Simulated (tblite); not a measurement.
# Run report: C5H12OP2, geometry relaxation (part 1 of 3)

- system: C5H12OP2, SMILES OCP(CP)C1CC1
- method: GFN2-xTB geometry optimisation, gas phase (tblite 0.8.0)

It belongs to a series of runs on one base structure; here: CH3 replaced by CH2OH.

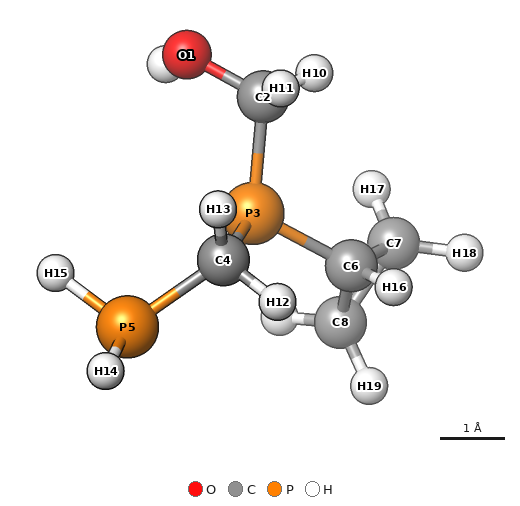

Figure 1. The input geometry (ball-and-stick view, seen at a tilt; atoms are numbered from 1 in the order of the input). Bond lengths as drawn: C–C 1.50 to 1.52 Å, C–H 1.10 to 1.13 Å, C–O 1.38 Å, C–P 1.83 to 1.86 Å, H–O 1.00 Å and H–P 1.43 to 1.46 Å.

### Results in brief

| quantity | value |
| --- | --- |
| outcome | converged |
| total energy | −704.0272 eV |
| hardware | 1 CPU thread, shared host |
| wall time | 2 s |
| peak memory | 0.18 GiB |

### The input
```
{"job": {"kind": "relax", "xc": "GFN2-xTB", "basis": "xTB"}, "charge": 0, "multiplicity": 1}
O     -1.486700     2.464600    -1.021300
C     -0.634900     2.013200    -0.029800
P     -0.261000     0.201000    -0.212000
C     -1.565400    -0.690300     0.777200
P     -2.416300    -1.980200    -0.220400
C      1.359700    -0.305000     0.462800
C      2.645400     0.231100    -0.105900
C      2.189400    -1.139100    -0.503000
H     -1.097300     2.313500    -1.924600
H      0.320400     2.554200    -0.021400
H     -1.164700     2.125900     0.948300
H     -1.062200    -1.210700     1.646100
H     -2.279900     0.027600     1.256300
H     -3.345300    -2.791100     0.510800
H     -3.139000    -1.325600    -1.305200
H      1.357200    -0.566500     1.545800
H      2.641100     1.042300    -0.842500
H      3.469500     0.279000     0.651400
H      2.615100    -2.045000    -0.051300
H      1.849700    -1.188200    -1.564300
```

The first line tells a small driver script what to run in tblite; the rest is the geometry in Å.

Command:
```bash
OMP_NUM_THREADS=1 python <driver script> task.json out
```

### Log
```
step      E/eV     max force
  0    -702.40585    3.067
  1    -702.85782    2.142
  2    -703.20781    1.431
  3    -703.36429    1.352
  4    -703.47961    0.804
  5    -703.54684    0.786
  6    -703.59532    0.677
  7    -703.62568    0.434
  8    -703.65621    0.407
  9    -703.68544    0.423
 10    -703.71317    0.349
 11    -703.72746    0.253
 12    -703.73992    0.232
 13    -703.75287    0.359
 14    -703.76389    0.359
 15    -703.77173    0.227
 16    -703.77623    0.130
 17    -703.78013    0.208
 18    -703.78646    0.294
 19    -703.79503    0.288
 20    -703.80357    0.210
 21    -703.81019    0.223
 22    -703.81626    0.209
 23    -703.82253    0.233
 24    -703.82913    0.242
 25    -703.83567    0.200
 26    -703.84170    0.181
 27    -703.84775    0.221
 28    -703.85451    0.210
 29    -703.86149    0.201
 30    -703.86820    0.206
 31    -703.87527    0.261
 32    -703.88291    0.263
 33    -703.89024    0.215
 34    -703.89644    0.179
 35    -703.90145    0.181
 36    -703.90601    0.173
 37    -703.90994    0.180
 38    -703.91267    0.186
 39    -703.91495    0.108
 40    -703.91686    0.104
 41    -703.91849    0.108
 42    -703.92154    0.134
 43    -703.92443    0.117
 44    -703.92677    0.110
 45    -703.92829    0.087
 46    -703.92976    0.105
 47    -703.93149    0.099
 48    -703.93334    0.093
 49    -703.93525    0.103
 50    -703.93728    0.111
 51    -703.93932    0.121
 52    -703.94094    0.086
 53    -703.94203    0.076
 54    -703.94291    0.095
 55    -703.94408    0.126
 56    -703.94631    0.148
 57    -703.94907    0.126
 58    -703.95133    0.107
 59    -703.95390    0.111
 60    -703.95686    0.122
 61    -703.96047    0.109
 62    -703.96403    0.119
 63    -703.96699    0.122
 64    -703.96965    0.119
 65    -703.97248    0.148
 66    -703.97487    0.150
 67    -703.97761    0.153
 68    -703.97983    0.117
 69    -703.98185    0.071
 70    -703.98261    0.063
 71    -703.98365    0.059
 72    -703.98447    0.063
 73    -703.98573    0.077
 74    -703.98719    0.093
 75    -703.98873    0.093
 76    -703.99002    0.098
 77    -703.99113    0.095
 78    -703.99231    0.082
 79    -703.99340    0.075
 80    -703.99425    0.066
 81    -703.99512    0.067
 82    -703.99609    0.077
 83    -703.99695    0.077
 84    -703.99784    0.063
 85    -703.99856    0.061
 86    -703.99921    0.060
 87    -703.99976    0.059
 88    -704.00024    0.049
 89    -704.00075    0.055
 90    -704.00145    0.054
 91    -704.00237    0.079
 92    -704.00343    0.082
 93    -704.00442    0.068
 94    -704.00517    0.047
 95    -704.00570    0.052
 96    -704.00621    0.052
 97    -704.00675    0.060
 98    -704.00736    0.063
 99    -704.00806    0.072
100    -704.00889    0.099
101    -704.00990    0.094
102    -704.01102    0.064
103    -704.01194    0.060
104    -704.01260    0.067
105    -704.01310    0.069
106    -704.01369    0.051
107    -704.01443    0.062
108    -704.01507    0.058
109    -704.01578    0.067
110    -704.01643    0.077
111    -704.01710    0.076
112    -704.01784    0.066
113    -704.01857    0.064
114    -704.01930    0.059
115    -704.02002    0.075
116    -704.02067    0.110
117    -704.02123    0.071
118    -704.02164    0.039
119    -704.02190    0.042
120    -704.02227    0.067
121    -704.02285    0.081
122    -704.02353    0.070
123    -704.02422    0.078
124    -704.02488    0.080
125    -704.02540    0.060
126    -704.02579    0.038
127    -704.02602    0.033
128    -704.02616    0.024
129    -704.02626    0.021
130    -704.02633    0.018
131    -704.02638    0.018
132    -704.02645    0.023
133    -704.02652    0.028
134    -704.02661    0.023
135    -704.02669    0.018
136    -704.02676    0.017
137    -704.02683    0.018
138    -704.02689    0.017
139    -704.02694    0.014
140    -704.02698    0.014
141    -704.02702    0.013
142    -704.02706    0.013
143    -704.02710    0.013
144    -704.02713    0.012
145    -704.02716    0.011
146    -704.02717    0.009
```

### Trajectory as extended XYZ (Å, eV, eV/Å), 24 of the 147 frames kept, from step=0 to step=146
```
20
Properties=species:S:1:pos:R:3:forces:R:3 step=0 energy=-702.40585
O    -1.4867    2.4646   -1.0213    0.0770  -0.1310  -1.1380
C    -0.6349    2.0132   -0.0298    0.0760  -0.0600   1.6220
P    -0.2610    0.2010   -0.2120   -0.5470  -1.1240  -2.7100
C    -1.5654   -0.6903    0.7772   -0.5570   0.7680   2.2580
P    -2.4163   -1.9802   -0.2204    1.3430  -1.6740  -2.1910
C     1.3597   -0.3050    0.4628   -0.2640   0.1860   0.7750
C     2.6454    0.2311   -0.1059    0.7300  -0.1150   0.9530
C     2.1894   -1.1391   -0.5030   -0.3320   0.1280  -0.1000
H    -1.0973    2.3135   -1.9246   -0.3390   0.0500   1.1220
H     0.3204    2.5542   -0.0214    0.0050   0.1380   0.1160
H    -1.1647    2.1259    0.9483    0.2850   0.4410  -0.5170
H    -1.0622   -1.2107    1.6461   -0.3690   0.1730  -0.7390
H    -2.2799    0.0276    1.2563    0.3500  -0.1530  -0.3410
H    -3.3453   -2.7911    0.5108   -0.1160   1.5160   0.0260
H    -3.1390   -1.3256   -1.3052   -0.0100  -0.0730   1.6310
H     1.3572   -0.5665    1.5458    0.1470  -0.0020  -0.7660
H     2.6411    1.0423   -0.8425   -0.0010  -0.4970   0.3760
H     3.4695    0.2790    0.6514   -0.6820   0.1970  -0.9140
H     2.6151   -2.0450   -0.0513    0.0700   0.5740  -0.6240
H     1.8497   -1.1882   -1.5643    0.1340  -0.3420   1.1630
20
Properties=species:S:1:pos:R:3:forces:R:3 step=6 energy=-703.59532
O    -1.4923    2.4519   -0.9990   -0.0340  -0.0070  -0.1560
C    -0.6234    1.9622   -0.0080   -0.0410   0.1190   0.3140
P    -0.3345    0.1229   -0.3641    0.1930   0.1540  -0.0560
C    -1.5832   -0.7092    0.7744    0.1280   0.1650   0.4440
P    -2.2445   -2.0833   -0.3203   -0.0400   0.1820  -0.0850
C     1.2930   -0.2841    0.4406    0.1540  -0.1680   0.1290
C     2.6188    0.2340   -0.0634    0.0410   0.0280  -0.0400
C     2.1641   -1.1251   -0.4612    0.0450  -0.0980  -0.1610
H    -1.0878    2.3014   -1.8637   -0.0580   0.0190   0.0510
H     0.3139    2.5440    0.0024    0.0430  -0.2740  -0.0550
H    -1.1428    2.1642    0.9373    0.1110  -0.2250   0.0230
H    -1.0695   -1.2060    1.6157    0.0000   0.1560  -0.1990
H    -2.2935    0.0238    1.2106    0.1020  -0.4610  -0.4850
H    -3.3012   -2.5531    0.4613    0.0690   0.1110   0.2160
H    -3.1361   -1.3278   -1.0850    0.1600   0.1270   0.0590
H     1.3278   -0.5722    1.4883   -0.3880   0.0550  -0.0080
H     2.6387    1.0033   -0.8176   -0.0710   0.0710  -0.0950
H     3.4591    0.3074    0.6269   -0.4020   0.0360  -0.0150
H     2.6585   -2.0113   -0.0955    0.0520   0.0690   0.1670
H     1.8298   -1.2323   -1.4827   -0.0640  -0.0600  -0.0460
20
Properties=species:S:1:pos:R:3:forces:R:3 step=13 energy=-703.75287
O    -1.4951    2.4486   -0.9680    0.0300   0.0480   0.0110
C    -0.6181    1.9414    0.0133    0.0700  -0.0240   0.0910
P    -0.3134    0.1303   -0.4138   -0.1380   0.0080   0.0260
C    -1.5131   -0.7170    0.7427   -0.1700  -0.0810   0.1290
P    -2.2120   -2.0788   -0.3347   -0.1240   0.0970   0.0330
C     1.2669   -0.3051    0.4201   -0.0040  -0.0510  -0.0100
C     2.5770    0.2366   -0.0864   -0.0490   0.0840   0.1420
C     2.1650   -1.1399   -0.4631   -0.0440  -0.0340   0.0210
H    -1.0975    2.3007   -1.8378   -0.0790   0.0350   0.1160
H     0.3434    2.4784    0.0009   -0.0550   0.0170   0.0510
H    -1.1143    2.1029    0.9816    0.1670  -0.1150  -0.1760
H    -1.0150   -1.1679    1.6185   -0.0880   0.2160  -0.2730
H    -2.3262   -0.0523    1.0708    0.2860  -0.0760  -0.0740
H    -3.2388   -2.4499    0.5348    0.0200  -0.0540   0.0410
H    -3.0810   -1.2364   -1.0363    0.1420  -0.0490  -0.0110
H     1.2009   -0.5605    1.4768    0.0440   0.0490  -0.1200
H     2.5907    1.0102   -0.8385   -0.0850   0.0090  -0.0480
H     3.3649    0.3397    0.6475   -0.0110   0.0450  -0.0340
H     2.6973   -1.9827   -0.0561    0.0150  -0.0520   0.0780
H     1.8133   -1.2876   -1.4752    0.0720  -0.0730   0.0070
20
Properties=species:S:1:pos:R:3:forces:R:3 step=19 energy=-703.79503
O    -1.4925    2.4748   -0.9213    0.0460   0.0090   0.1150
C    -0.5923    1.9232    0.0145    0.0260  -0.0760  -0.0220
P    -0.3279    0.1209   -0.4551    0.1340   0.0100  -0.1670
C    -1.5129   -0.7169    0.7052    0.0220  -0.0120  -0.1360
P    -2.2214   -2.0935   -0.3290   -0.0190  -0.0490   0.1260
C     1.2397   -0.3270    0.3957   -0.0540   0.1030  -0.0540
C     2.5385    0.2472   -0.0896    0.0030  -0.0440  -0.0760
C     2.1753   -1.1524   -0.4501   -0.0670  -0.0170   0.0880
H    -1.1323    2.3189   -1.8026   -0.0470   0.0550  -0.0280
H     0.3635    2.4629    0.0190    0.0610   0.0120  -0.0540
H    -1.0557    2.0306    0.9937   -0.0450   0.0110   0.1370
H    -0.9939   -1.1110    1.5722    0.1180  -0.1220   0.1990
H    -2.2969   -0.0419    1.0259   -0.2060   0.1930   0.0550
H    -3.2326   -2.4387    0.5778    0.0020   0.0360  -0.1300
H    -3.0312   -1.2147   -1.0393   -0.1180  -0.0990  -0.0730
H     1.1654   -0.5466    1.4554    0.0050  -0.0490   0.0080
H     2.5300    1.0066   -0.8568   -0.0280  -0.0190  -0.0560
H     3.3161    0.3837    0.6443    0.0520   0.0780   0.0550
H     2.7054   -1.9767    0.0009    0.0440   0.0280   0.0160
H     1.8504   -1.3389   -1.4639    0.0720  -0.0460  -0.0020
20
Properties=species:S:1:pos:R:3:forces:R:3 step=25 energy=-703.83567
O    -1.4800    2.5141   -0.8340   -0.1060   0.0120   0.0260
C    -0.5505    1.8950    0.0269   -0.0420   0.0940  -0.0450
P    -0.3227    0.1162   -0.5199   -0.0940  -0.0470   0.1350
C    -1.5171   -0.6856    0.6734   -0.0230  -0.0310  -0.0380
P    -2.2233   -2.1060   -0.2949   -0.0140  -0.0840  -0.1170
C     1.2184   -0.3292    0.3639    0.0270  -0.1040  -0.0110
C     2.5148    0.2539   -0.1111   -0.0130   0.0170  -0.0140
C     2.1875   -1.1713   -0.4188    0.1820   0.0670  -0.0480
H    -1.2032    2.3778   -1.7501    0.0240   0.0320   0.1020
H     0.4061    2.4356    0.0161    0.0590  -0.0430   0.0030
H    -0.9811    1.9466    1.0324    0.0890   0.0520  -0.0240
H    -0.9707   -1.0742    1.5388   -0.1120   0.0740   0.0180
H    -2.2931    0.0168    0.9879    0.0150  -0.0650  -0.0160
H    -3.2713   -2.4189    0.5673   -0.0270   0.0290   0.0900
H    -3.0399   -1.2931   -1.0732   -0.0270  -0.0240  -0.0740
H     1.1280   -0.5457    1.4230   -0.0230   0.0470   0.0320
H     2.4647    0.9801   -0.9111    0.1090  -0.0650  -0.0280
H     3.2678    0.4694    0.6347   -0.0110  -0.0090  -0.0820
H     2.7284   -1.9570    0.0877    0.0020   0.0480   0.0240
H     1.9322   -1.4140   -1.4418   -0.0170   0.0000   0.0650
20
Properties=species:S:1:pos:R:3:forces:R:3 step=32 energy=-703.88291
O    -1.5001    2.5526   -0.6822    0.0560  -0.0490  -0.0130
C    -0.5057    1.8754    0.0466    0.0490  -0.0370   0.0880
P    -0.3381    0.1007   -0.5669   -0.1000  -0.0260   0.1350
C    -1.5565   -0.6885    0.6149    0.0180   0.1290   0.0480
P    -2.2632   -2.1610   -0.2905    0.0910   0.0900   0.0340
C     1.2063   -0.3520    0.3183    0.0400   0.1180   0.0380
C     2.4918    0.2714   -0.1548    0.0580  -0.0190   0.0080
C     2.2472   -1.1825   -0.3767   -0.0460  -0.0160  -0.0020
H    -1.2850    2.4927   -1.6210   -0.0180   0.0400   0.0190
H     0.4737    2.3734   -0.0255   -0.0600   0.0430  -0.0870
H    -0.8301    1.9062    1.0917    0.0650  -0.0410   0.0100
H    -1.0327   -1.0083    1.5293   -0.1360  -0.0620  -0.2160
H    -2.3297    0.0349    0.9018    0.0000  -0.1320  -0.1830
H    -3.3130   -2.3574    0.5942   -0.1420  -0.0750   0.0810
H    -3.0674   -1.4205   -1.1614    0.0840   0.0130   0.0740
H     1.0821   -0.5142    1.3869    0.0930   0.0850  -0.0320
H     2.4628    0.9183   -1.0213   -0.0410   0.0010   0.0360
H     3.2170    0.5783    0.5858   -0.0180  -0.0400  -0.0180
H     2.8006   -1.8993    0.2115   -0.0160  -0.0030  -0.0130
H     2.0348   -1.5094   -1.3834    0.0240  -0.0190  -0.0070
20
Properties=species:S:1:pos:R:3:forces:R:3 step=38 energy=-703.91267
O    -1.5087    2.5540   -0.5742   -0.0880   0.0170   0.0830
C    -0.4699    1.8609    0.0683    0.0730  -0.0630  -0.0210
P    -0.3489    0.0954   -0.5781    0.1420   0.0110  -0.1200
C    -1.5965   -0.6823    0.5660   -0.0020  -0.0230   0.0400
P    -2.2875   -2.1984   -0.2628   -0.0600  -0.0690  -0.0160
C     1.2106   -0.3425    0.2973   -0.0220   0.0180   0.0450
C     2.4924    0.2765   -0.1887   -0.0280   0.0360  -0.0060
C     2.2739   -1.1858   -0.3498   -0.1070  -0.0620   0.0260
H    -1.3309    2.5772   -1.5208    0.0120  -0.0110  -0.0230
H     0.5010    2.3543   -0.0870   -0.0220   0.0300  -0.0100
H    -0.7012    1.8745    1.1376    0.0100  -0.0160   0.0020
H    -1.1135   -1.0000    1.4927    0.0200   0.0770   0.1130
H    -2.3950    0.0309    0.7842    0.0200   0.0220  -0.0250
H    -3.3652   -2.3414    0.6200    0.0490   0.0060  -0.0910
H    -3.0507   -1.4894   -1.1875   -0.0260  -0.0210   0.0020
H     1.1017   -0.4496    1.3725    0.0000   0.0120   0.0490
H     2.4566    0.8818   -1.0797   -0.0020   0.0820  -0.0740
H     3.1962    0.6269    0.5485    0.0750   0.0120   0.0310
H     2.8294   -1.8611    0.2792    0.0270  -0.0720   0.0760
H     2.1009   -1.5714   -1.3407   -0.0700   0.0150  -0.0800
20
Properties=species:S:1:pos:R:3:forces:R:3 step=44 energy=-703.92677
O    -1.5251    2.5393   -0.5000    0.0090  -0.0420  -0.0260
C    -0.4432    1.8452    0.0684   -0.0370   0.0060   0.0290
P    -0.3298    0.0850   -0.5953   -0.0100   0.0100   0.0140
C    -1.6005   -0.6855    0.5421   -0.0070   0.0140  -0.0400
P    -2.2942   -2.2261   -0.2571    0.0370   0.0400   0.0090
C     1.2162   -0.3301    0.3053    0.0020  -0.0060  -0.0090
C     2.4925    0.2799   -0.2078    0.0240  -0.0330   0.0120
C     2.2692   -1.1919   -0.3296    0.0350   0.0360   0.0010
H    -1.3609    2.6162   -1.4465   -0.0840   0.0230  -0.0280
H     0.5070    2.3643   -0.1265   -0.0150  -0.0400  -0.0010
H    -0.6214    1.8343    1.1468    0.0300  -0.0170   0.0570
H    -1.1495   -0.9520    1.5040   -0.0080   0.0370  -0.0360
H    -2.4076    0.0341    0.6975    0.0100   0.0450   0.0160
H    -3.3906   -2.3357    0.6017    0.0440  -0.0060   0.0140
H    -3.0541   -1.5364   -1.1989    0.0330  -0.0060  -0.0410
H     1.1111   -0.4036    1.3851   -0.0130  -0.0060  -0.0160
H     2.4488    0.8759   -1.1110    0.0060  -0.0700   0.0510
H     3.2049    0.6439    0.5180    0.0200  -0.0080  -0.0290
H     2.8257   -1.8535    0.3195   -0.0030   0.0140  -0.0570
H     2.0961   -1.5925   -1.3188   -0.0740   0.0100   0.0810
20
Properties=species:S:1:pos:R:3:forces:R:3 step=51 energy=-703.93932
O    -1.5563    2.5039   -0.4413   -0.0310   0.0270   0.0500
C    -0.4359    1.8292    0.0735   -0.0040   0.0510  -0.0330
P    -0.3075    0.0864   -0.6068   -0.0710  -0.0700   0.0590
C    -1.6080   -0.6610    0.5122    0.0250   0.0030  -0.0520
P    -2.2715   -2.2292   -0.2557    0.1130   0.0430  -0.0090
C     1.2248   -0.3167    0.3236   -0.0070   0.0210   0.0020
C     2.5030    0.2726   -0.2113   -0.0100  -0.0490  -0.0450
C     2.2589   -1.1969   -0.3081    0.0390  -0.0080  -0.0180
H    -1.4279    2.6424   -1.3868   -0.0200  -0.0360   0.0210
H     0.4970    2.3581   -0.1582    0.0310   0.0840  -0.0210
H    -0.5518    1.7977    1.1611   -0.0500   0.0240   0.0120
H    -1.1785   -0.8912    1.4923   -0.0040   0.0050  -0.0120
H    -2.4144    0.0682    0.6268   -0.0010   0.0060  -0.0040
H    -3.3726   -2.3344    0.5914   -0.0240   0.0010   0.0450
H    -3.0245   -1.5750   -1.2263    0.0130  -0.0010  -0.0430
H     1.1116   -0.3693    1.4013    0.0020   0.0040   0.0550
H     2.4484    0.8473   -1.1260    0.0160  -0.0030   0.0170
H     3.2388    0.6426    0.4889   -0.0400  -0.0470  -0.0120
H     2.8292   -1.8578    0.3266   -0.0170  -0.0230   0.0080
H     2.0322   -1.6061   -1.2805    0.0390  -0.0300  -0.0220
20
Properties=species:S:1:pos:R:3:forces:R:3 step=57 energy=-703.94907
O    -1.5852    2.4958   -0.4042   -0.0310  -0.0020  -0.0150
C    -0.4372    1.8424    0.0752   -0.0040   0.0320   0.0120
P    -0.2956    0.0932   -0.6016    0.0140   0.1250  -0.0090
C    -1.6095   -0.6335    0.4995    0.0330   0.0610   0.0690
P    -2.2257   -2.2146   -0.2603   -0.0210  -0.0640  -0.0150
C     1.2277   -0.3183    0.3399    0.0040  -0.0070  -0.0270
C     2.5065    0.2478   -0.2182    0.0150   0.0330   0.0520
C     2.2464   -1.2150   -0.3027   -0.0550  -0.0500  -0.0010
H    -1.4969    2.6264   -1.3553   -0.0090  -0.0280   0.0130
H     0.4787    2.3974   -0.1780   -0.0510  -0.0040   0.0460
H    -0.5454    1.8004    1.1655    0.0680   0.0460  -0.0400
H    -1.1886   -0.8521    1.4862   -0.0210   0.0100   0.0200
H    -2.4149    0.1012    0.5988   -0.0080  -0.0620  -0.0240
H    -3.3310   -2.3350    0.5837   -0.0070  -0.0110  -0.0250
H    -2.9812   -1.5971   -1.2563    0.0230  -0.0010   0.0160
H     1.1205   -0.3538    1.4226    0.0180  -0.0150  -0.0770
H     2.4555    0.8305   -1.1258   -0.0190  -0.0120  -0.0570
H     3.2506    0.6045    0.4753    0.0520   0.0080   0.0600
H     2.8183   -1.8830    0.3215   -0.0010  -0.0170   0.0540
H     2.0019   -1.6263   -1.2691    0.0000  -0.0410  -0.0540
20
Properties=species:S:1:pos:R:3:forces:R:3 step=63 energy=-703.96699
O    -1.6657    2.4674   -0.2849   -0.0210   0.0280   0.0390
C    -0.4394    1.8957    0.0949    0.0240  -0.0400   0.0170
P    -0.2716    0.1558   -0.5924    0.0370  -0.0430  -0.0460
C    -1.6088   -0.5821    0.4680   -0.0450  -0.0510  -0.0200
P    -2.1310   -2.2176   -0.2613   -0.0210   0.0000   0.0590
C     1.2403   -0.3074    0.3449    0.0170   0.0190  -0.0190
C     2.5347    0.1911   -0.2366    0.0240  -0.0070  -0.0290
C     2.2127   -1.2648   -0.2867    0.0090   0.0360   0.0090
H    -1.6677    2.6016   -1.2390    0.0120  -0.0240  -0.0160
H     0.4126    2.5051   -0.2315    0.0240   0.0310  -0.0230
H    -0.4374    1.8492    1.1868   -0.0260   0.0590   0.0740
H    -1.2706   -0.7421    1.4961    0.0800   0.0190  -0.0100
H    -2.4508    0.1139    0.4705   -0.0440   0.0320   0.0040
H    -3.2652   -2.3338    0.5459    0.0110  -0.0470  -0.0470
H    -2.8709   -1.6743   -1.3127    0.0510   0.0150   0.0320
H     1.1631   -0.3013    1.4283   -0.1000  -0.0700   0.0010
H     2.4811    0.7605   -1.1532    0.0720  -0.0200  -0.0300
H     3.3027    0.5238    0.4466   -0.0040   0.0190  -0.0450
H     2.7777   -1.9282    0.3531   -0.0970   0.0030   0.0090
H     1.9491   -1.7017   -1.2399   -0.0050   0.0430   0.0420
```

Hardware used: one thread of Arm Neoverse N1. The machine was shared with other jobs.
